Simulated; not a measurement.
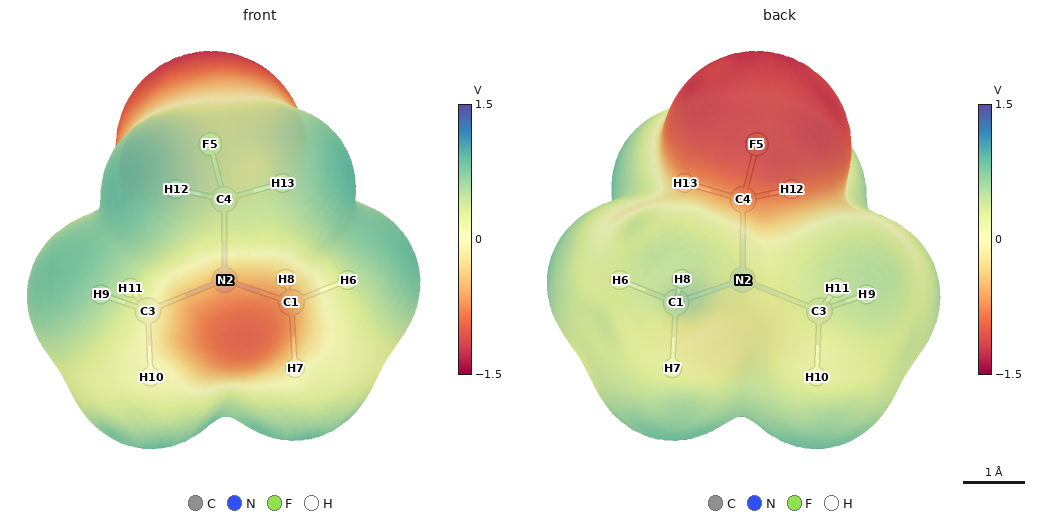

C3H8FN (SMILES CN(C)CF). The electrostatic potential painted on the density surface at 0.002 e/bohr³, seen from the front and from behind; the colour scale runs from red (negative) to blue (positive).

Geometry: PBE0-D4/def2-TZVP.

Level of theory: RKS PBE0-D4/def2-TZVPP.

```csv
atom,x (Å),y (Å),z (Å)
C,-1.2758,0.3619,0.4306
N,-0.1626,-0.2197,-0.2862
C,0.6013,-1.1579,0.5061
C,0.5947,0.6782,-1.0398
F,1.3163,1.6084,-0.2560
H,-1.8407,1.0156,-0.2369
H,-1.9428,-0.4325,0.7736
H,-0.9632,0.9495,1.3054
H,1.3895,-1.5995,-0.1070
H,-0.0535,-1.9621,0.8494
H,1.0683,-0.6953,1.3871
H,1.3439,0.1431,-1.6276
H,-0.0547,1.2755,-1.6838
```

Question: Describe the electrostatic potential map.

Answer: The most negative region (about −1.2 V) lies over F5, the most positive (about +0.9 V) over H6, H9, H12 and H13.

Run time: the PBE0-D4/def2-TZVPP single point behind this (13 atoms in its input) took 2.2 s of wall time on 4 threads of Arm Neoverse V2. The host was shared with other jobs. The program was a development build.
